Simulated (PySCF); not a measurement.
## Electronic structure of C4H13OPSi2 (SMILES CC(=O)CP([SiH3])C[SiH3]) in real space

| atom | x (Å) | y (Å) | z (Å) |
| --- | --- | --- | --- |
| C | -3.6324 | 0.5132 | -0.1187 |
| C | -2.2381 | 0.4134 | 0.4320 |
| O | -1.9737 | 0.7361 | 1.5692 |
| C | -1.1635 | -0.1213 | -0.4853 |
| P | 0.4954 | 0.6825 | -0.1423 |
| Si | 0.7598 | -0.0016 | 2.0097 |
| C | 1.6137 | -0.5654 | -0.9673 |
| Si | 3.3950 | 0.0526 | -1.0961 |
| H | -3.9310 | -0.4322 | -0.5976 |
| H | -3.6559 | 1.2890 | -0.9016 |
| H | -4.3356 | 0.7778 | 0.6804 |
| H | -1.1067 | -1.2137 | -0.3202 |
| H | -1.4338 | 0.0277 | -1.5430 |
| H | 0.0109 | -1.2727 | 2.2646 |
| H | 2.2213 | -0.3168 | 2.1454 |
| H | 0.4255 | 1.0461 | 3.0101 |
| H | 1.2548 | -0.6927 | -2.0037 |
| H | 1.5804 | -1.5607 | -0.4908 |
| H | 3.9178 | 0.4896 | 0.2324 |
| H | 3.4521 | 1.2110 | -2.0377 |
| H | 4.2717 | -1.0402 | -1.6206 |

Geometry: PBE0-D3(BJ)/def2-SVP.

Level of theory: PBE0/pcSseg-1, SCF density, gas phase, non-relativistic in PySCF 2.14.0.

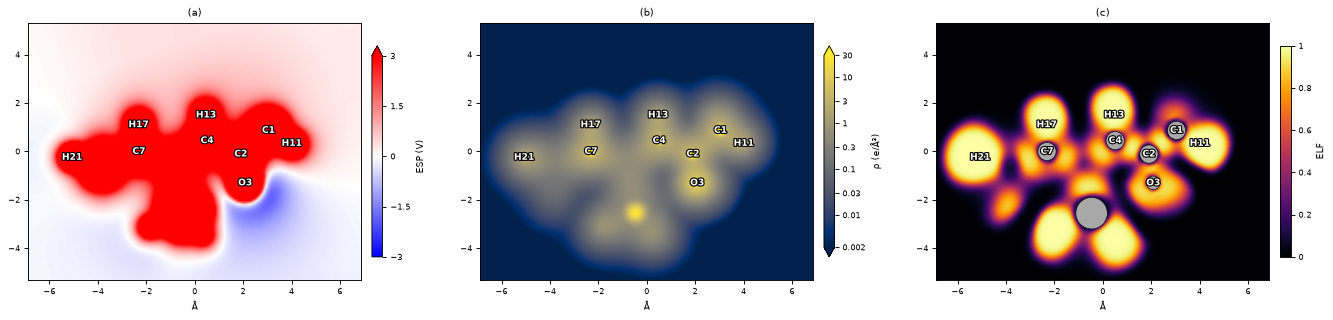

Figure 1. (a) molecular electrostatic potential; (b) electron density; (c) ELF on the plane of atoms C2, C1 and H11. Grey discs cover the atomic cores in the ELF map.

### What do the fields say about this system?

The section cuts through C, O and H sites.
C–O (1.21 Å): ρ is about 3.3 e/Å³ halfway; the ELF peaks at about 0.85 between the atoms (a multiple bond).
C–C (1.50 Å): the density is about 1.8 e/Å³ at the midpoint; the ELF peaks at about 0.95 between the atoms: localised, covalent bonding.
C–H (1.10 Å): ρ at the midpoint is about 2 e/Å³; the ELF climbs to about 1 towards the hydrogen, as it does in any bond to H; a covalent bond by its length.
The ELF also peaks beside O3, away from the bonds: lone-pair regions.
In this plane, outside the dense part of the molecule, the potential is most negative (−1.9 V) near O3.

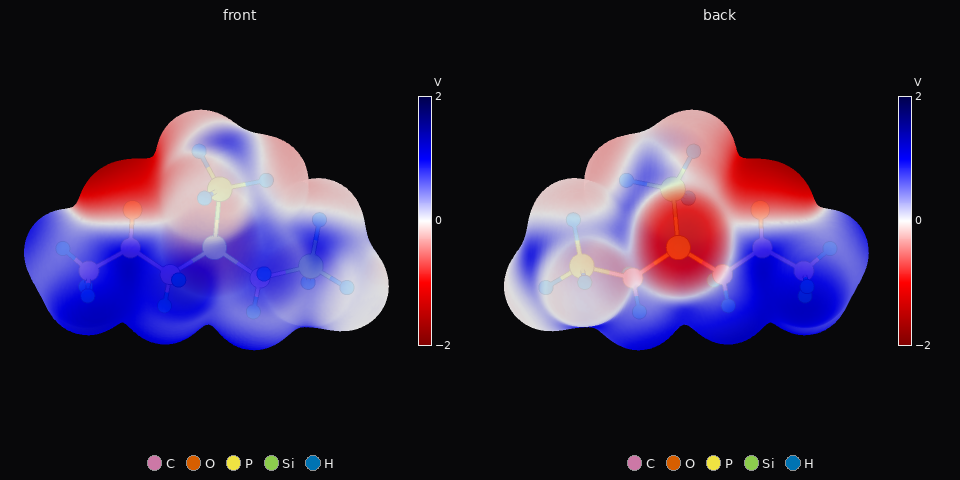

Figure 2. The molecular electrostatic potential painted on the density surface at 0.002 e/bohr³, seen from the front and from behind; the colour scale runs from red (negative) to blue (positive).

### Describe the electrostatic potential map.

The most negative region (about −1.5 V, or −35 kcal/mol for a unit charge) lies over O3, the most positive (about +1.2 V, or +28 kcal/mol for a unit charge) over C2, H9, H10 and H13. O3 is a likely acceptor of a hydrogen bond.

The PBE0/pcSseg-1 NMR shielding run behind this (21 atoms in its input) took 33 s (wall time) on one thread of AMD EPYC 9R45, with a peak memory of 1.1 GiB. The host was shared, so the time is rough.
